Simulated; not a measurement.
# Nudged elastic band, with input and output: AlH4SeBrO2

System: AlH4SeBrO2.
Method: RKS PBE0-D4/def2-SVP.

One setting was made poor on purpose. It belongs to a series of runs on one base structure; here: band between the two ends. Figures and captions count atoms from 1; the log counts them from 0 in places.

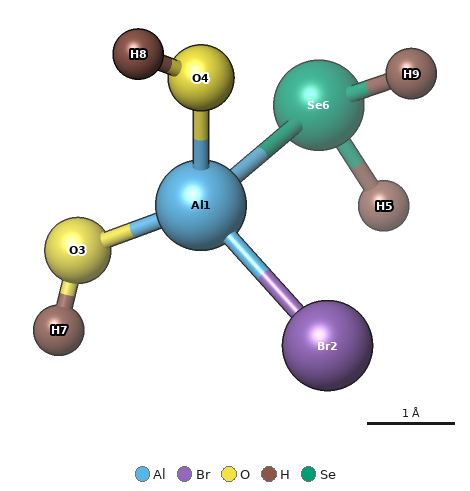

Figure 1. The structure as given in the input (ball-and-stick view, seen at a tilt; atoms are numbered from 1 in the order of the input). Sticks mark near contacts. Bond lengths as drawn: Al–Br 2.29 Å, Al–O 1.71 Å, Al–Se 2.62 Å, H–O 0.96 Å and H–Se 1.47 Å.

**Input**
```yaml
crystal:
  periodic: [false, false, false]
  atoms:
    - { symbol: Al, position_ang: [-0.417773, -0.25615, -0.424684] }
    - { symbol: Br, position_ang: [0.5442, -2.334339, -0.400054] }
    - { symbol: O, position_ang: [-0.322158, 0.613247, -1.894325] }
    - { symbol: O, position_ang: [-1.711298, 0.045796, 0.656569] }
    - { symbol: H, position_ang: [2.431844, 0.323903, 0.902447] }
    - { symbol: Se, position_ang: [1.180972, 1.045053, 1.188539] }
    - { symbol: H, position_ang: [0.049635, 0.236696, -2.693442] }
    - { symbol: H, position_ang: [-2.61237, 0.182302, 0.360832] }
    - { symbol: H, position_ang: [0.856947, 0.14349, 2.304219] }
basis:
  gaussian: { orbitals: def2-SVP }
hamiltonian:
  xc: pbe0
  dispersion: d4
neb:
  order_check: false
  images: 2
  f_tol: 0.05
  max_iterations: 60
  climbing: false
  final_atoms:
    - { symbol: Al, position_ang: [-0.43634141, -0.26272011, -0.4025708] }
    - { symbol: Br, position_ang: [0.1316145, -2.42270695, 0.10096927] }
    - { symbol: O, position_ang: [0.32562518, 0.47622497, -1.74645594] }
    - { symbol: O, position_ang: [-2.00011628, 0.24593788, 0.06670359] }
    - { symbol: H, position_ang: [2.35828757, 0.45138025, 0.54901269] }
    - { symbol: Se, position_ang: [1.175223, 1.0401058, 1.19431235] }
    - { symbol: H, position_ang: [-0.15882279, 0.74245146, -2.52952427] }
    - { symbol: H, position_ang: [-2.63920231, -0.35062971, 0.45958015] }
    - { symbol: H, position_ang: [1.24373153, 0.0799544, 2.30807395] }
  initial_path:
    images:
      - { positions_ang: [[-0.417773, -0.25615, -0.424684], [0.5442, -2.334339, -0.400054], [-0.322158, 0.613247, -1.894325], [-1.711298, 0.045796, 0.656569], [2.431844, 0.323903, 0.902447], [1.180972, 1.045053, 1.188539], [0.049635, 0.236696, -2.693442], [-2.61237, 0.182302, 0.360832], [0.856947, 0.14349, 2.304219]] }
      - { positions_ang: [[-0.46796633, -0.03662329, -0.48050577], [0.80133712, -2.32959779, -0.22960441], [-0.19078289, 0.55564066, -1.98459671], [-1.78473782, -0.04104721, 0.50227353], [1.9554272, -0.36502837, 0.7739143], [1.37069176, 1.15562964, 1.17157003], [0.12161578, 0.54619628, -2.84041376], [-2.61185877, -0.05780774, 0.74270285], [0.80627295, 0.57263583, 2.34476095]] }
      - { positions_ang: [[-0.4741558, -0.03881333, -0.47313471], [0.66380862, -2.35905378, -0.06259665], [0.02514483, 0.50996665, -1.93530702], [-1.88101058, 0.02566674, 0.30565173], [1.93090839, -0.32253595, 0.65610286], [1.36877543, 1.15398058, 1.17349448], [0.05212985, 0.71478143, -2.78577452], [-2.62080288, -0.23545164, 0.7756189], [0.93520113, 0.5514573, 2.34604593]] }
      - { positions_ang: [[-0.43634141, -0.26272011, -0.4025708], [0.1316145, -2.42270695, 0.10096927], [0.32562518, 0.47622497, -1.74645594], [-2.00011628, 0.24593788, 0.06670359], [2.35828757, 0.45138025, 0.54901269], [1.175223, 1.0401058, 1.19431235], [-0.15882279, 0.74245146, -2.52952427], [-2.63920231, -0.35062971, 0.45958015], [1.24373153, 0.0799544, 2.30807395]] }
```

Machine: 4 threads of Arm Neoverse N1, 16 GiB of memory available, shared host.

Launch command:
```bash
dft run input.yaml --threads 4 --pin off --max-ram 5120MiB --backend cpu --events-out ev --progress --plain --runs-dir out
```

**What the program printed**
```
Engine: dft, aarch64-unknown-linux-gnu
Functional definition: PBE0
  parameter a = 0.25
  parameter kappa = 0.804
  parameter beta = 0.06672455060314922
  exchange = (1 - a)*pbe_x(kappa = kappa, mu = beta*pi^2/3) + a*exact_x
  correlation = pbe_c(beta = beta)
1319 factors; integrals over basis functions are off by at most 3.1e-4 eV
mean field evaluation 1: about -146103.1799 eV, gradient 7.2e1 eV
mean field evaluation 2: about -146081.4708 eV, gradient 1.3e2 eV
mean field evaluation 4: about -146112.1793 eV, gradient 3.6e0 eV
mean field evaluation 8: about -146112.2165 eV, gradient 8.3e-2 eV
mean field -146112.21647955 eV, -5369.5249172061 hartree, gradient 3.2e-5 eV, S^2 0.000000; 0 other end points of the search recorded, 0 dependent functions left out
the calculation of the forces begins
reference -146112.21650855 eV, -5369.5249182718 hartree; 51, 51 occupied and 79, 79 virtual orbitals, 1319 factors
1319 factors; integrals over basis functions are off by at most 3.6e-4 eV
mean field evaluation 16: about -146103.1878 eV, gradient 7.1e1 eV
mean field -146112.21656168 eV, -5369.5249202243 hartree, gradient 3.9e-5 eV, S^2 0.000000; 0 other end points of the search recorded, 0 dependent functions left out
[... from here on the field's lines of each further geometry are left out, up to the last ...]
NEB iter   1: max|band force component| = 6.711e0 eV/Å  barrier→ = 1.3254 eV  barrier← = 1.3255 eV  Δτ_max = 0.2000 Å  (104 SCF iters)
NEB iter   2: max|band force component| = 1.113e0 eV/Å  barrier→ = 0.4219 eV  barrier← = 0.4221 eV  Δτ_max = 0.1995 Å  (66 SCF iters)
NEB iter   3: max|band force component| = 8.170e-1 eV/Å  barrier→ = 0.3554 eV  barrier← = 0.3556 eV  Δτ_max = 0.1989 Å  (58 SCF iters)
NEB iter   4: max|band force component| = 6.727e-1 eV/Å  barrier→ = 0.2536 eV  barrier← = 0.2537 eV  Δτ_max = 0.1994 Å  (57 SCF iters)
NEB iter   5: max|band force component| = 5.546e-1 eV/Å  barrier→ = 0.2655 eV  barrier← = 0.2657 eV  Δτ_max = 0.1999 Å  (56 SCF iters)
NEB iter   6: max|band force component| = 5.869e-1 eV/Å  barrier→ = 0.3193 eV  barrier← = 0.3194 eV  Δτ_max = 0.0998 Å  (56 SCF iters)
NEB iter   7: max|band force component| = 4.517e-1 eV/Å  barrier→ = 0.2273 eV  barrier← = 0.2274 eV  Δτ_max = 0.1023 Å  (56 SCF iters)
NEB iter   8: max|band force component| = 2.632e-1 eV/Å  barrier→ = 0.1898 eV  barrier← = 0.1899 eV  Δτ_max = 0.1006 Å  (55 SCF iters)
NEB iter   9: max|band force component| = 3.487e-1 eV/Å  barrier→ = 0.1391 eV  barrier← = 0.1392 eV  Δτ_max = 0.0499 Å  (56 SCF iters)
NEB iter  10: max|band force component| = 2.086e-1 eV/Å  barrier→ = 0.1032 eV  barrier← = 0.1033 eV  Δτ_max = 0.0503 Å  (56 SCF iters)
NEB iter  11: max|band force component| = 2.148e-1 eV/Å  barrier→ = 0.0802 eV  barrier← = 0.0804 eV  Δτ_max = 0.0499 Å  (55 SCF iters)
NEB iter  12: max|band force component| = 1.696e-1 eV/Å  barrier→ = 0.0665 eV  barrier← = 0.0667 eV  Δτ_max = 0.0500 Å  (56 SCF iters)
NEB iter  13: max|band force component| = 1.492e-1 eV/Å  barrier→ = 0.0706 eV  barrier← = 0.0708 eV  Δτ_max = 0.0497 Å  (56 SCF iters)
NEB iter  14: max|band force component| = 1.632e-1 eV/Å  barrier→ = 0.0654 eV  barrier← = 0.0655 eV  Δτ_max = 0.0250 Å  (56 SCF iters)
NEB iter  15: max|band force component| = 1.323e-1 eV/Å  barrier→ = 0.0599 eV  barrier← = 0.0600 eV  Δτ_max = 0.0250 Å  (57 SCF iters)
NEB iter  16: max|band force component| = 1.307e-1 eV/Å  barrier→ = 0.0530 eV  barrier← = 0.0531 eV  Δτ_max = 0.0251 Å  (57 SCF iters)
NEB iter  17: max|band force component| = 1.040e-1 eV/Å  barrier→ = 0.0468 eV  barrier← = 0.0469 eV  Δτ_max = 0.0251 Å  (57 SCF iters)
NEB iter  18: max|band force component| = 1.158e-1 eV/Å  barrier→ = 0.0450 eV  barrier← = 0.0452 eV  Δτ_max = 0.0250 Å  (55 SCF iters)
NEB iter  19: max|band force component| = 8.999e-2 eV/Å  barrier→ = 0.0417 eV  barrier← = 0.0419 eV  Δτ_max = 0.0506 Å  (57 SCF iters)
NEB iter  20: max|band force component| = 1.055e-1 eV/Å  barrier→ = 0.0443 eV  barrier← = 0.0444 eV  Δτ_max = 0.0249 Å  (56 SCF iters)
NEB iter  21: max|band force component| = 8.768e-2 eV/Å  barrier→ = 0.0406 eV  barrier← = 0.0408 eV  Δτ_max = 0.0251 Å  (57 SCF iters)
NEB iter  22: max|band force component| = 7.401e-2 eV/Å  barrier→ = 0.0372 eV  barrier← = 0.0373 eV  Δτ_max = 0.0503 Å  (58 SCF iters)
NEB iter  23: max|band force component| = 7.559e-2 eV/Å  barrier→ = 0.0327 eV  barrier← = 0.0328 eV  Δτ_max = 0.0499 Å  (56 SCF iters)
NEB iter  24: max|band force component| = 6.769e-2 eV/Å  barrier→ = 0.0278 eV  barrier← = 0.0279 eV  Δτ_max = 0.0501 Å  (58 SCF iters)
NEB iter  25: max|band force component| = 8.867e-2 eV/Å  barrier→ = 0.0252 eV  barrier← = 0.0253 eV  Δτ_max = 0.0251 Å  (56 SCF iters)
NEB iter  26: max|band force component| = 6.105e-2 eV/Å  barrier→ = 0.0225 eV  barrier← = 0.0227 eV  Δτ_max = 0.0251 Å  (57 SCF iters)
the calculation of the forces begins
reference -146112.19851007 eV, -5369.5242568397 hartree; 51, 51 occupied and 79, 79 virtual orbitals, 1319 factors
1319 factors; integrals over basis functions are off by at most 3.1e-4 eV
mean field evaluation 448: about -146083.6444 eV, gradient 1.2e2 eV
mean field -146112.19421089 eV, -5369.5240988477 hartree, gradient 7.7e-6 eV, S^2 0.000000; 1 other end points of the search recorded, 0 dependent functions left out
the calculation of the forces begins
reference -146112.19423976 eV, -5369.5240999089 hartree; 51, 51 occupied and 79, 79 virtual orbitals, 1319 factors
NEB iter  27: max|band force component| = 4.307e-2 eV/Å  barrier→ = 0.0228 eV  barrier← = 0.0230 eV  Δτ_max = 0.0000 Å  (111 SCF iters)
```

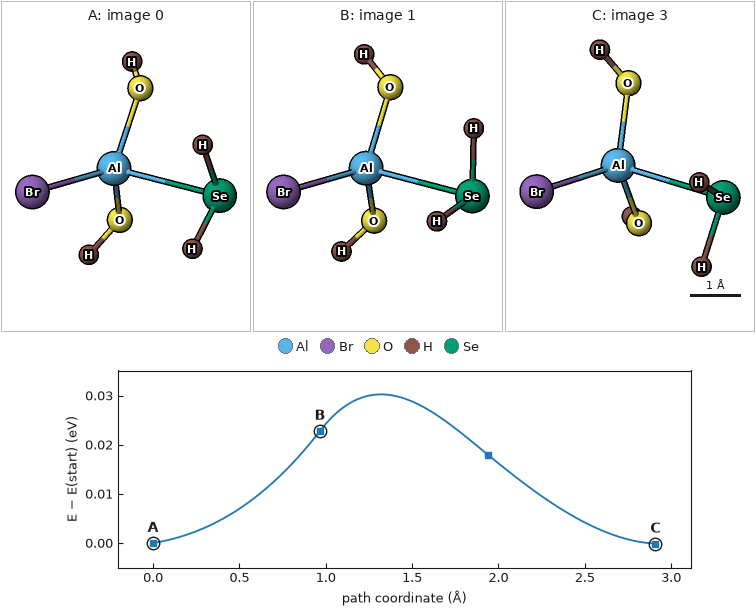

Figure 2. Images of the last band (counted from 0; ball-and-stick, seen at a tilt) above the energy along the path; the line is a cubic interpolation that uses the forces. The highest image is number 1, 0.023 eV above the start and 0.023 eV above the end; start and end have the same energy. The path is 2.91 Å long. The band converged in 27 iterations.

```
Total energy: -146112.41342650 eV, -5369.5321548728 hartree
Atom 0 at    -0.348507    -0.194440    -0.480102 Å, force     0.024005    -0.043972    -0.009435 eV/Å
Atom 1 at     0.510626    -2.322064    -0.557689 Å, force     0.002513     0.019323    -0.017493 eV/Å
Atom 2 at    -0.220601     0.733450    -1.906685 Å, force    -0.044215     0.044757    -0.008883 eV/Å
Atom 3 at    -1.616057     0.101771     0.635463 Å, force     0.011038    -0.002064     0.046559 eV/Å
Atom 4 at     2.276655    -0.130124     1.227722 Å, force     0.001176     0.002871    -0.019313 eV/Å
Atom 5 at     1.362800     1.015552     1.093407 Å, force    -0.011234    -0.004475    -0.000885 eV/Å
Atom 6 at    -0.044661     0.393003    -2.783640 Å, force     0.041228    -0.042971     0.014546 eV/Å
Atom 7 at    -2.513496    -0.204295     0.493874 Å, force    -0.007262     0.026687    -0.012130 eV/Å
Atom 8 at     0.593240     0.607144     2.277752 Å, force    -0.017250    -0.000157     0.007034 eV/Å
Dipole moment:     0.250744     0.231339     0.323816 e Å
this run last wrote the band of iteration 27 to [file]
```

**The last band as extended XYZ (Å, eV, eV/Å)**
```
9
Properties=species:S:1:pos:R:3:forces:R:3 image=0 energy=-146112.43623
Al   -0.4178   -0.2561   -0.4247   -0.0015   0.0032  -0.0044
Br    0.5442   -2.3343   -0.4001    0.0012   0.0118   0.0014
O    -0.3222    0.6132   -1.8943   -0.0022  -0.0052   0.0030
O    -1.7113    0.0458    0.6566    0.0231  -0.0073   0.0068
H     2.4318    0.3239    0.9024    0.0036   0.0009   0.0039
Se    1.1810    1.0451    1.1885   -0.0023  -0.0102  -0.0046
H     0.0496    0.2367   -2.6934   -0.0003  -0.0010   0.0002
H    -2.6124    0.1823    0.3608   -0.0249   0.0070  -0.0089
H     0.8569    0.1435    2.3042    0.0033   0.0010   0.0026
9
Properties=species:S:1:pos:R:3:forces:R:3 image=1 energy=-146112.41340
Al   -0.3485   -0.1944   -0.4801    0.0240  -0.0440  -0.0094
Br    0.5106   -2.3221   -0.5577    0.0025   0.0193  -0.0175
O    -0.2206    0.7335   -1.9067   -0.0442   0.0448  -0.0089
O    -1.6161    0.1018    0.6355    0.0110  -0.0021   0.0466
H     2.2767   -0.1301    1.2277    0.0012   0.0029  -0.0193
Se    1.3628    1.0156    1.0934   -0.0112  -0.0045  -0.0009
H    -0.0447    0.3930   -2.7836    0.0412  -0.0430   0.0145
H    -2.5135   -0.2043    0.4939   -0.0073   0.0267  -0.0121
H     0.5932    0.6071    2.2778   -0.0173  -0.0002   0.0070
9
Properties=species:S:1:pos:R:3:forces:R:3 image=2 energy=-146112.41826
Al   -0.4119   -0.1854   -0.4627   -0.0038  -0.0035  -0.0203
Br    0.2242   -2.3744   -0.2005   -0.0100  -0.0004   0.0115
O     0.1556    0.6539   -1.8403    0.0193   0.0006   0.0125
O    -1.8868    0.2595    0.2824   -0.0011  -0.0062  -0.0057
H     2.3734    0.0762    0.8822    0.0008   0.0103  -0.0182
Se    1.2916    1.0557    1.0717   -0.0098   0.0025   0.0071
H    -0.1487    0.4833   -2.7329    0.0015   0.0026   0.0037
H    -2.4797   -0.3884    0.6663   -0.0033   0.0011   0.0091
H     0.8823    0.4195    2.3339    0.0064  -0.0071   0.0003
9
Properties=species:S:1:pos:R:3:forces:R:3 image=3 energy=-146112.43637
Al   -0.4363   -0.2627   -0.4026   -0.0152  -0.0207  -0.0027
Br    0.1316   -2.4227    0.1010    0.0022   0.0017   0.0015
O     0.3256    0.4762   -1.7465    0.0074   0.0011   0.0072
O    -2.0001    0.2459    0.0667    0.0016   0.0034   0.0017
H     2.3583    0.4514    0.5490    0.0011   0.0030   0.0003
Se    1.1752    1.0401    1.1943    0.0121   0.0069   0.0044
H    -0.1588    0.7425   -2.5295   -0.0032   0.0054  -0.0073
H    -2.6392   -0.3506    0.4596   -0.0004   0.0009  -0.0007
H     1.2437    0.0800    2.3081   -0.0056  -0.0015  -0.0044
```

**Summary**

| quantity | value |
| --- | --- |
| outcome | converged |
| highest image above the start | 0.023 eV |
| highest image above the end | 0.023 eV |
| wall time | 4 min (CPU time 15 min) |
| peak memory | 0.38 GiB |

**Notes**

A deliberately poor setting: few images. Whether the highest image is a saddle point, and of what order, was not checked.
